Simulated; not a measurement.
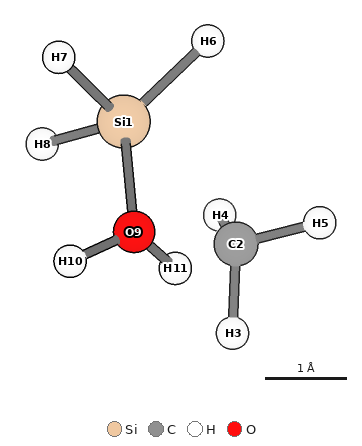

Figure 1. The input geometry (ball-and-stick view, seen at a tilt; atoms are numbered from 1 in the order of the input).

# Molecular dynamics, with input and output: CH8OSi (part 1 of 3)

CH8OSi, computed with RKS CAM-B3LYP/def2-SVP.

It belongs to a series of runs on one base structure; here: dynamics from the highest image of the converged band. Figures and captions count atoms from 1; the log counts them from 0 in places.

### Input file
```yaml
crystal:
  periodic: [false, false, false]
  atoms:
    - { symbol: Si, position_ang: [-0.208906, 0.072622, -0.007917] }
    - { symbol: C, position_ang: [-0.065277, -0.156734, 2.213931] }
    - { symbol: H, position_ang: [-0.755877, -0.573966, 2.97483] }
    - { symbol: H, position_ang: [0.724052, -0.914321, 2.111431] }
    - { symbol: H, position_ang: [0.383471, 0.749861, 2.648696] }
    - { symbol: H, position_ang: [1.112588, 0.752686, 0.091558] }
    - { symbol: H, position_ang: [-0.660667, 0.544946, -1.373054] }
    - { symbol: H, position_ang: [-0.152529, -1.403251, -0.192462] }
    - { symbol: O, position_ang: [-1.856722, 0.675524, 0.673799] }
    - { symbol: H, position_ang: [-2.696754, 0.384521, 0.282453] }
    - { symbol: H, position_ang: [-1.387878, 0.220111, 1.569032] }
basis:
  gaussian: { orbitals: def2-SVP }
hamiltonian:
  xc: cam_b3lyp
md:
  timestep: 0.5
  n_steps: 200
  ensemble: nve
  temperature: 300.0
  initial_velocities: maxwell_boltzmann
  seed: 5799
```

Launch command:
```bash
dft run input.yaml --threads 2 --pin off --max-ram 3072MiB --backend cpu --events-out ev --progress --plain --runs-dir out
```

### Log
```
Engine: dft, x86_64-unknown-linux-gnu
Functional definition: CAM-B3LYP
  parameter alpha = 0.19
  parameter beta = 0.46
  parameter omega = 0.33/bohr
  parameter ac = 0.81
  exchange = (1 - alpha - beta)*b88_x + beta*b88_x_sr(omega) + alpha*exact_x + beta*exact_x_lr(omega)
  correlation = (1 - ac)*vwn5_c + ac*lyp_c
917 factors; integrals over basis functions are off by at most 6.2e-4 eV
334 factors; integrals over basis functions are off by at most 8.1e-7 eV
mean field evaluation 1: about -11078.9685 eV, gradient 4.8e1 eV
mean field evaluation 2: about -11078.6586 eV, gradient 5.0e1 eV
mean field evaluation 4: about -11083.6746 eV, gradient 2.1e0 eV
mean field evaluation 8: about -11083.6857 eV, gradient 3.9e-2 eV
mean field evaluation 16: about -11083.6857 eV, gradient 3.0e-5 eV
mean field -11083.68569461 eV, -407.3179364850 hartree, gradient 3.0e-5 eV, S^2 0.000000; 0 other end points of the search recorded, 0 dependent functions left out
the calculation of the forces begins
reference -11083.68581147 eV, -407.3179407795 hartree; 18, 18 occupied and 68, 68 virtual orbitals, 917 factors
md step     0: t =     0.00 fs  T =   300.0 K  F+E_penalty+E_count = -11083.68569461 eV  E_kin = 0.349002 eV  conserved = -11083.33669262 eV  (24 SCF iters)
these checks for a lower state are left out or cut short: starts, cluster_reference, orbital_swaps, neighbouring_geometries, increment
917 factors; integrals over basis functions are off by at most 6.2e-4 eV
334 factors; integrals over basis functions are off by at most 8.2e-7 eV
mean field -11083.67921339 eV, -407.3176983046 hartree, gradient 2.3e-5 eV, S^2 0.000000; 0 other end points of the search recorded, 0 dependent functions left out
the calculation of the forces begins
reference -11083.67933031 eV, -407.3177026013 hartree; 18, 18 occupied and 68, 68 virtual orbitals, 917 factors
md step     1: t =     0.50 fs  T =   294.5 K  F+E_penalty+E_count = -11083.67921339 eV  E_kin = 0.342615 eV  conserved = -11083.33659845 eV  (26 SCF iters)
[... from here on the SCF iterations and repeated set-up lines of each step are left out, up to the last step ...]
md step     2: t =     1.00 fs  T =   279.4 K  F+E_penalty+E_count = -11083.66137824 eV  E_kin = 0.325011 eV  conserved = -11083.33636719 eV  (25 SCF iters)
md step     3: t =     1.50 fs  T =   257.7 K  F+E_penalty+E_count = -11083.63580785 eV  E_kin = 0.299736 eV  conserved = -11083.33607137 eV  (26 SCF iters)
md step     4: t =     2.00 fs  T =   233.3 K  F+E_penalty+E_count = -11083.60716608 eV  E_kin = 0.271378 eV  conserved = -11083.33578802 eV  (26 SCF iters)
md step     5: t =     2.50 fs  T =   210.1 K  F+E_penalty+E_count = -11083.57994494 eV  E_kin = 0.244366 eV  conserved = -11083.33557876 eV  (26 SCF iters)
md step     6: t =     3.00 fs  T =   190.8 K  F+E_penalty+E_count = -11083.55746859 eV  E_kin = 0.221987 eV  conserved = -11083.33548114 eV  (26 SCF iters)
md step     7: t =     3.50 fs  T =   176.9 K  F+E_penalty+E_count = -11083.54128529 eV  E_kin = 0.205781 eV  conserved = -11083.33550419 eV  (26 SCF iters)
md step     8: t =     4.00 fs  T =   168.0 K  F+E_penalty+E_count = -11083.53102100 eV  E_kin = 0.195392 eV  conserved = -11083.33562893 eV  (26 SCF iters)
md step     9: t =     4.50 fs  T =   162.4 K  F+E_penalty+E_count = -11083.52469331 eV  E_kin = 0.188882 eV  conserved = -11083.33581164 eV  (25 SCF iters)
md step    10: t =     5.00 fs  T =   157.7 K  F+E_penalty+E_count = -11083.51942408 eV  E_kin = 0.183433 eV  conserved = -11083.33599133 eV  (26 SCF iters)
md step    11: t =     5.50 fs  T =   151.6 K  F+E_penalty+E_count = -11083.51241650 eV  E_kin = 0.176313 eV  conserved = -11083.33610358 eV  (25 SCF iters)
md step    12: t =     6.00 fs  T =   142.6 K  F+E_penalty+E_count = -11083.50197106 eV  E_kin = 0.165872 eV  conserved = -11083.33609914 eV  (26 SCF iters)
md step    13: t =     6.50 fs  T =   130.9 K  F+E_penalty+E_count = -11083.48823817 eV  E_kin = 0.152273 eV  conserved = -11083.33596522 eV  (26 SCF iters)
md step    14: t =     7.00 fs  T =   118.3 K  F+E_penalty+E_count = -11083.47338379 eV  E_kin = 0.137644 eV  conserved = -11083.33573982 eV  (26 SCF iters)
md step    15: t =     7.50 fs  T =   107.8 K  F+E_penalty+E_count = -11083.46096502 eV  E_kin = 0.125457 eV  conserved = -11083.33550806 eV  (25 SCF iters)
md step    16: t =     8.00 fs  T =   102.5 K  F+E_penalty+E_count = -11083.45460460 eV  E_kin = 0.119236 eV  conserved = -11083.33536907 eV  (26 SCF iters)
md step    17: t =     8.50 fs  T =   104.1 K  F+E_penalty+E_count = -11083.45646410 eV  E_kin = 0.121075 eV  conserved = -11083.33538954 eV  (25 SCF iters)
md step    18: t =     9.00 fs  T =   112.3 K  F+E_penalty+E_count = -11083.46624295 eV  E_kin = 0.130678 eV  conserved = -11083.33556506 eV  (26 SCF iters)
md step    19: t =     9.50 fs  T =   125.0 K  F+E_penalty+E_count = -11083.48125293 eV  E_kin = 0.145431 eV  conserved = -11083.33582156 eV  (26 SCF iters)
md step    20: t =    10.00 fs  T =   138.8 K  F+E_penalty+E_count = -11083.49752500 eV  E_kin = 0.161465 eV  conserved = -11083.33606008 eV  (26 SCF iters)
md step    21: t =    10.50 fs  T =   150.5 K  F+E_penalty+E_count = -11083.51132217 eV  E_kin = 0.175118 eV  conserved = -11083.33620453 eV  (25 SCF iters)
md step    22: t =    11.00 fs  T =   158.2 K  F+E_penalty+E_count = -11083.52032411 eV  E_kin = 0.184096 eV  conserved = -11083.33622845 eV  (26 SCF iters)
md step    23: t =    11.50 fs  T =   161.5 K  F+E_penalty+E_count = -11083.52406944 eV  E_kin = 0.187919 eV  conserved = -11083.33615089 eV  (26 SCF iters)
md step    24: t =    12.00 fs  T =   161.3 K  F+E_penalty+E_count = -11083.52369366 eV  E_kin = 0.187678 eV  conserved = -11083.33601570 eV  (25 SCF iters)
md step    25: t =    12.50 fs  T =   159.4 K  F+E_penalty+E_count = -11083.52126563 eV  E_kin = 0.185396 eV  conserved = -11083.33586966 eV  (25 SCF iters)
md step    26: t =    13.00 fs  T =   157.6 K  F+E_penalty+E_count = -11083.51905241 eV  E_kin = 0.183303 eV  conserved = -11083.33574912 eV  (25 SCF iters)
md step    27: t =    13.50 fs  T =   157.5 K  F+E_penalty+E_count = -11083.51892643 eV  E_kin = 0.183248 eV  conserved = -11083.33567812 eV  (25 SCF iters)
md step    28: t =    14.00 fs  T =   160.2 K  F+E_penalty+E_count = -11083.52197890 eV  E_kin = 0.186311 eV  conserved = -11083.33566783 eV  (25 SCF iters)
md step    29: t =    14.50 fs  T =   165.6 K  F+E_penalty+E_count = -11083.52832588 eV  E_kin = 0.192604 eV  conserved = -11083.33572146 eV  (25 SCF iters)
md step    30: t =    15.00 fs  T =   173.0 K  F+E_penalty+E_count = -11083.53706104 eV  E_kin = 0.201228 eV  conserved = -11083.33583343 eV  (25 SCF iters)
md step    31: t =    15.50 fs  T =   180.8 K  F+E_penalty+E_count = -11083.54636987 eV  E_kin = 0.210387 eV  conserved = -11083.33598322 eV  (25 SCF iters)
md step    32: t =    16.00 fs  T =   187.2 K  F+E_penalty+E_count = -11083.55388764 eV  E_kin = 0.217759 eV  conserved = -11083.33612907 eV  (25 SCF iters)
md step    33: t =    16.50 fs  T =   190.1 K  F+E_penalty+E_count = -11083.55737702 eV  E_kin = 0.221165 eV  conserved = -11083.33621167 eV  (25 SCF iters)
md step    34: t =    17.00 fs  T =   188.7 K  F+E_penalty+E_count = -11083.55565128 eV  E_kin = 0.219477 eV  conserved = -11083.33617399 eV  (25 SCF iters)
md step    35: t =    17.50 fs  T =   183.5 K  F+E_penalty+E_count = -11083.54942308 eV  E_kin = 0.213428 eV  conserved = -11083.33599494 eV  (25 SCF iters)
md step    36: t =    18.00 fs  T =   177.0 K  F+E_penalty+E_count = -11083.54158214 eV  E_kin = 0.205867 eV  conserved = -11083.33571525 eV  (26 SCF iters)
md step    37: t =    18.50 fs  T =   172.9 K  F+E_penalty+E_count = -11083.53652949 eV  E_kin = 0.201097 eV  conserved = -11083.33543288 eV  (25 SCF iters)
md step    38: t =    19.00 fs  T =   174.8 K  F+E_penalty+E_count = -11083.53866546 eV  E_kin = 0.203407 eV  conserved = -11083.33525853 eV  (25 SCF iters)
md step    39: t =    19.50 fs  T =   185.2 K  F+E_penalty+E_count = -11083.55070458 eV  E_kin = 0.215447 eV  conserved = -11083.33525755 eV  (26 SCF iters)
md step    40: t =    20.00 fs  T =   204.0 K  F+E_penalty+E_count = -11083.57269629 eV  E_kin = 0.237281 eV  conserved = -11083.33541488 eV  (25 SCF iters)
md step    41: t =    20.50 fs  T =   229.2 K  F+E_penalty+E_count = -11083.60224859 eV  E_kin = 0.266597 eV  conserved = -11083.33565175 eV  (26 SCF iters)
md step    42: t =    21.00 fs  T =   257.8 K  F+E_penalty+E_count = -11083.63572671 eV  E_kin = 0.299853 eV  conserved = -11083.33587420 eV  (25 SCF iters)
md step    43: t =    21.50 fs  T =   286.9 K  F+E_penalty+E_count = -11083.66972785 eV  E_kin = 0.333713 eV  conserved = -11083.33601504 eV  (25 SCF iters)
md step    44: t =    22.00 fs  T =   314.7 K  F+E_penalty+E_count = -11083.70218218 eV  E_kin = 0.366131 eV  conserved = -11083.33605145 eV  (25 SCF iters)
md step    45: t =    22.50 fs  T =   341.1 K  F+E_penalty+E_count = -11083.73277748 eV  E_kin = 0.396776 eV  conserved = -11083.33600184 eV  (24 SCF iters)
md step    46: t =    23.00 fs  T =   366.9 K  F+E_penalty+E_count = -11083.76272114 eV  E_kin = 0.426806 eV  conserved = -11083.33591466 eV  (24 SCF iters)
md step    47: t =    23.50 fs  T =   393.8 K  F+E_penalty+E_count = -11083.79401444 eV  E_kin = 0.458164 eV  conserved = -11083.33585008 eV  (24 SCF iters)
md step    48: t =    24.00 fs  T =   423.5 K  F+E_penalty+E_count = -11083.82852630 eV  E_kin = 0.492673 eV  conserved = -11083.33585341 eV  (24 SCF iters)
md step    49: t =    24.50 fs  T =   456.7 K  F+E_penalty+E_count = -11083.86727500 eV  E_kin = 0.531350 eV  conserved = -11083.33592498 eV  (24 SCF iters)
md step    50: t =    25.00 fs  T =   493.7 K  F+E_penalty+E_count = -11083.91036758 eV  E_kin = 0.574362 eV  conserved = -11083.33600563 eV  (24 SCF iters)
md step    51: t =    25.50 fs  T =   534.5 K  F+E_penalty+E_count = -11083.95778551 eV  E_kin = 0.621779 eV  conserved = -11083.33600633 eV  (24 SCF iters)
md step    52: t =    26.00 fs  T =   579.9 K  F+E_penalty+E_count = -11084.01055641 eV  E_kin = 0.674670 eV  conserved = -11083.33588667 eV  (24 SCF iters)
md step    53: t =    26.50 fs  T =   632.2 K  F+E_penalty+E_count = -11084.07119806 eV  E_kin = 0.735474 eV  conserved = -11083.33572400 eV  (24 SCF iters)
md step    54: t =    27.00 fs  T =   693.5 K  F+E_penalty+E_count = -11084.14251054 eV  E_kin = 0.806828 eV  conserved = -11083.33568296 eV  (24 SCF iters)
md step    55: t =    27.50 fs  T =   764.5 K  F+E_penalty+E_count = -11084.22522071 eV  E_kin = 0.889348 eV  conserved = -11083.33587255 eV  (25 SCF iters)
md step    56: t =    28.00 fs  T =   842.6 K  F+E_penalty+E_count = -11084.31650177 eV  E_kin = 0.980276 eV  conserved = -11083.33622555 eV  (24 SCF iters)
md step    57: t =    28.50 fs  T =   923.6 K  F+E_penalty+E_count = -11084.41100734 eV  E_kin = 1.074459 eV  conserved = -11083.33654858 eV  (24 SCF iters)
md step    58: t =    29.00 fs  T =  1003.2 K  F+E_penalty+E_count = -11084.50371931 eV  E_kin = 1.167030 eV  conserved = -11083.33668896 eV  (24 SCF iters)
md step    59: t =    29.50 fs  T =  1079.3 K  F+E_penalty+E_count = -11084.59226957 eV  E_kin = 1.255635 eV  conserved = -11083.33663506 eV  (24 SCF iters)
md step    60: t =    30.00 fs  T =  1152.5 K  F+E_penalty+E_count = -11084.67726010 eV  E_kin = 1.340786 eV  conserved = -11083.33647427 eV  (24 SCF iters)
md step    61: t =    30.50 fs  T =  1224.7 K  F+E_penalty+E_count = -11084.76107614 eV  E_kin = 1.424778 eV  conserved = -11083.33629839 eV  (25 SCF iters)
md step    62: t =    31.00 fs  T =  1298.3 K  F+E_penalty+E_count = -11084.84648929 eV  E_kin = 1.510325 eV  conserved = -11083.33616432 eV  (24 SCF iters)
md step    63: t =    31.50 fs  T =  1375.0 K  F+E_penalty+E_count = -11084.93568939 eV  E_kin = 1.599578 eV  conserved = -11083.33611138 eV  (24 SCF iters)
md step    64: t =    32.00 fs  T =  1455.7 K  F+E_penalty+E_count = -11085.02959900 eV  E_kin = 1.693422 eV  conserved = -11083.33617733 eV  (24 SCF iters)
md step    65: t =    32.50 fs  T =  1539.4 K  F+E_penalty+E_count = -11085.12727911 eV  E_kin = 1.790894 eV  conserved = -11083.33638493 eV  (24 SCF iters)
md step    66: t =    33.00 fs  T =  1623.7 K  F+E_penalty+E_count = -11085.22561889 eV  E_kin = 1.888905 eV  conserved = -11083.33671433 eV  (24 SCF iters)
md step    67: t =    33.50 fs  T =  1704.2 K  F+E_penalty+E_count = -11085.31968902 eV  E_kin = 1.982598 eV  conserved = -11083.33709077 eV  (24 SCF iters)
md step    68: t =    34.00 fs  T =  1776.4 K  F+E_penalty+E_count = -11085.40392410 eV  E_kin = 2.066527 eV  conserved = -11083.33739665 eV  (24 SCF iters)
md step    69: t =    34.50 fs  T =  1836.4 K  F+E_penalty+E_count = -11085.47391571 eV  E_kin = 2.136405 eV  conserved = -11083.33751046 eV  (24 SCF iters)
md step    70: t =    35.00 fs  T =  1883.2 K  F+E_penalty+E_count = -11085.52820154 eV  E_kin = 2.190831 eV  conserved = -11083.33737030 eV  (24 SCF iters)
md step    71: t =    35.50 fs  T =  1918.7 K  F+E_penalty+E_count = -11085.56909888 eV  E_kin = 2.232059 eV  conserved = -11083.33703969 eV  (24 SCF iters)
md step    72: t =    36.00 fs  T =  1946.9 K  F+E_penalty+E_count = -11085.60165802 eV  E_kin = 2.264942 eV  conserved = -11083.33671604 eV  (24 SCF iters)
md step    73: t =    36.50 fs  T =  1972.0 K  F+E_penalty+E_count = -11085.63070663 eV  E_kin = 2.294079 eV  conserved = -11083.33662749 eV  (24 SCF iters)
md step    74: t =    37.00 fs  T =  1994.8 K  F+E_penalty+E_count = -11085.65754775 eV  E_kin = 2.320687 eV  conserved = -11083.33686106 eV  (24 SCF iters)
md step    75: t =    37.50 fs  T =  2012.7 K  F+E_penalty+E_count = -11085.67876707 eV  E_kin = 2.341496 eV  conserved = -11083.33727094 eV  (24 SCF iters)
md step    76: t =    38.00 fs  T =  2020.8 K  F+E_penalty+E_count = -11085.68840410 eV  E_kin = 2.350832 eV  conserved = -11083.33757179 eV  (24 SCF iters)
md step    77: t =    38.50 fs  T =  2015.4 K  F+E_penalty+E_count = -11085.68213985 eV  E_kin = 2.344601 eV  conserved = -11083.33753922 eV  (24 SCF iters)
md step    78: t =    39.00 fs  T =  1997.2 K  F+E_penalty+E_count = -11085.66061640 eV  E_kin = 2.323467 eV  conserved = -11083.33714921 eV  (24 SCF iters)
md step    79: t =    39.50 fs  T =  1971.3 K  F+E_penalty+E_count = -11085.62982781 eV  E_kin = 2.293261 eV  conserved = -11083.33656720 eV  (24 SCF iters)
md step    80: t =    40.00 fs  T =  1945.0 K  F+E_penalty+E_count = -11085.59867409 eV  E_kin = 2.262649 eV  conserved = -11083.33602526 eV  (24 SCF iters)
md step    81: t =    40.50 fs  T =  1925.3 K  F+E_penalty+E_count = -11085.57547727 eV  E_kin = 2.239794 eV  conserved = -11083.33568285 eV  (24 SCF iters)
md step    82: t =    41.00 fs  T =  1916.9 K  F+E_penalty+E_count = -11085.56552490 eV  E_kin = 2.229960 eV  conserved = -11083.33556518 eV  (23 SCF iters)
md step    83: t =    41.50 fs  T =  1921.2 K  F+E_penalty+E_count = -11085.57056408 eV  E_kin = 2.234952 eV  conserved = -11083.33561206 eV  (24 SCF iters)
md step    84: t =    42.00 fs  T =  1937.4 K  F+E_penalty+E_count = -11085.58963770 eV  E_kin = 2.253878 eV  conserved = -11083.33575975 eV  (24 SCF iters)
md step    85: t =    42.50 fs  T =  1963.4 K  F+E_penalty+E_count = -11085.62009652 eV  E_kin = 2.284120 eV  conserved = -11083.33597702 eV  (24 SCF iters)
md step    86: t =    43.00 fs  T =  1996.0 K  F+E_penalty+E_count = -11085.65822503 eV  E_kin = 2.321985 eV  conserved = -11083.33623986 eV  (24 SCF iters)
md step    87: t =    43.50 fs  T =  2031.5 K  F+E_penalty+E_count = -11085.69976402 eV  E_kin = 2.363268 eV  conserved = -11083.33649597 eV  (24 SCF iters)
md step    88: t =    44.00 fs  T =  2066.6 K  F+E_penalty+E_count = -11085.74078945 eV  E_kin = 2.404126 eV  conserved = -11083.33666317 eV  (24 SCF iters)
md step    89: t =    44.50 fs  T =  2099.4 K  F+E_penalty+E_count = -11085.77896450 eV  E_kin = 2.442304 eV  conserved = -11083.33666093 eV  (24 SCF iters)
```

The CAM-B3LYP/def2-SVP dynamics run behind this (11 atoms in its input) needed 6.4 min of wall time on 2 threads of AMD EPYC 7R43 (Zen 3), with a peak memory of 0.23 GiB. The host was shared, so the time is rough. The program was a development build.
